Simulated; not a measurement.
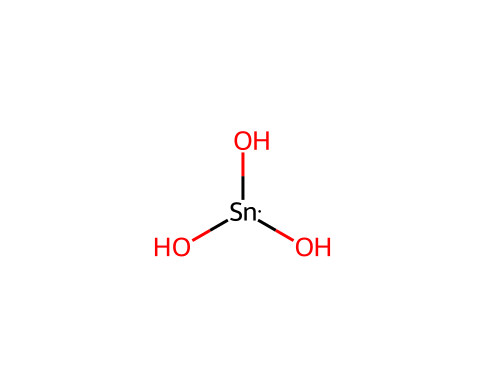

Skeletal drawing of a molecule. Charge 0, doublet.

Question: Transcribe the drawing into SMILES.

Answer: [OH][Sn]([OH])[OH]

Question: Give the formula, hydrogens included.

Answer: H3O3Sn.

Question: An optimisation with PBE0-D4/def2-TZVP gave a structure of which point group?

Answer: C3.

The parts below concern this one geometry. Atoms keep their numbers from picture to picture. The geometry was computed by an optimisation with PBE0-D4/def2-TZVP.

Shape

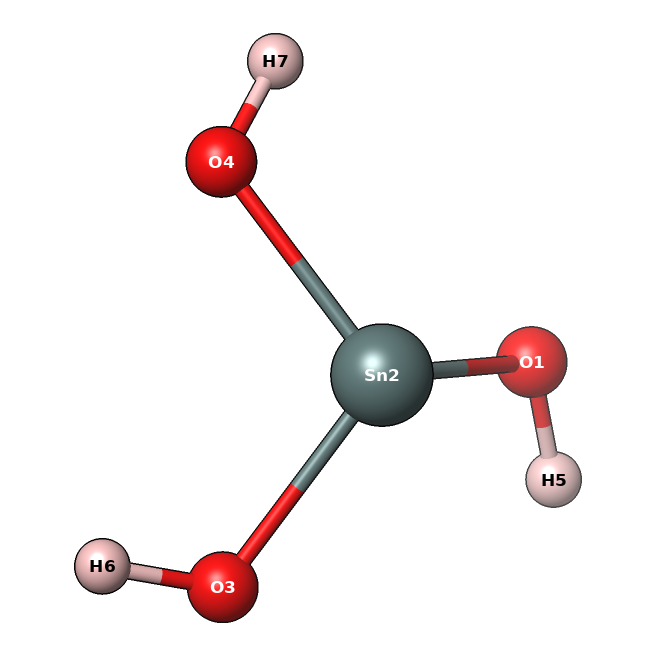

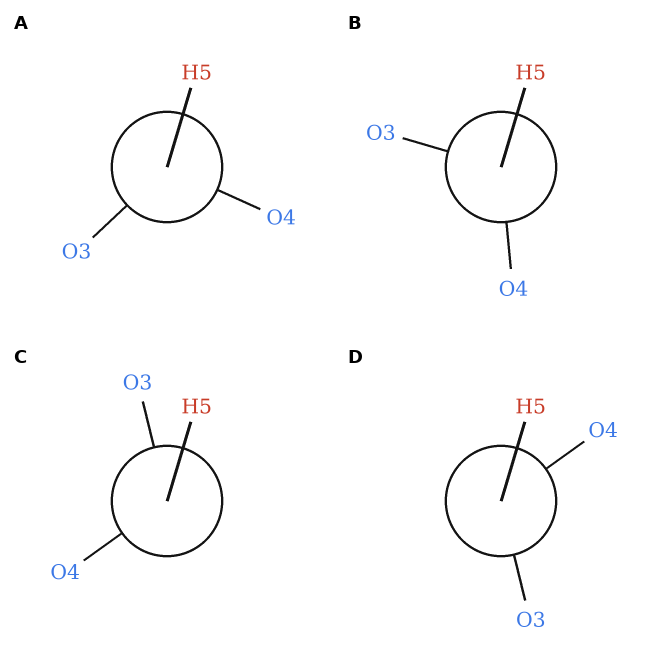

Atoms fade into the background with distance from the viewer. Bonds that would overlap in a projection are set slightly apart.

Question: Which Newman projection shows the view along O1–Sn2, with O1 in front?

Answer: C. The torsion angle H5–O1–Sn2–O3 is −30°, synclinal (gauche).

Charges

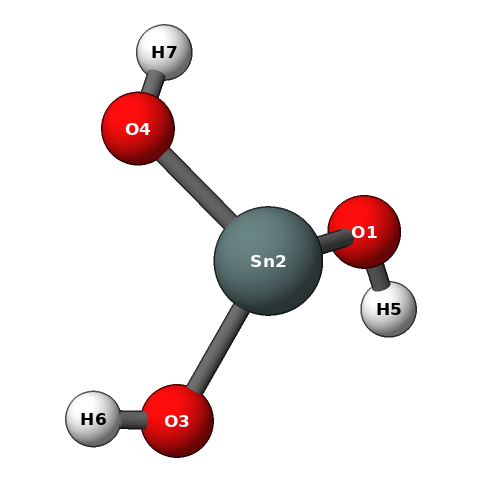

The questions are on Mulliken charges. Properties computed with UKS ωB97M-V/def2-TZVPP, core potentials on Sn.

List the Mulliken charges.

```csv
atom,value (e)
O1,−0.52
Sn2,1.03
O3,−0.52
O4,−0.52
H5,0.18
H6,0.18
H7,0.18
```

Electronic properties

Method: UKS PBE-D4/def2-TZVPP, core potentials on Sn.

Question: Estimate the dispersion correction.

Answer: −12.2 kJ/mol.

Question: Estimate the HOMO energy (Kohn–Sham orbital).

Answer: −5.59 eV.

Question: What is the dipole moment?

Answer: 0.81 D.

Question: Estimate the ⟨S²⟩ of the determinant.

Answer: 0.752.

Vibrations

Harmonic vibrations computed with UKS PBE0-D4/def2-TZVP, core potentials on Sn at a stationary point of the same level.

Question: How many vibrational modes are there, and where do they lie?

Answer: 15 modes: 84, 86, 124, 196, 212, 212, 587, 596, 596, 809, 823, 824, 3863, 3863, 3865 cm⁻¹.

Mulliken values depend strongly on the basis set and can even reverse the polarity of a bond.

Wall times with 7 atoms in the input: PBE-D4/def2-TZVPP single point, 2.2 s; wB97M-V/def2-TZVPP single point, 7 s; PBE0-D4/def2-TZVP relaxation, 20 s; PBE0-D4/def2-TZVP vibrational analysis, 73 s. They ran on 4 threads of Intel Xeon Platinum 8488C. Launch command: `dft run in.yaml --threads 4 --pin off --events-out ev --progress --plain --max-ram 10444MiB`. This isn't a like-for-like benchmark. The hosts were shared, so the times are rough. The program was a development build.
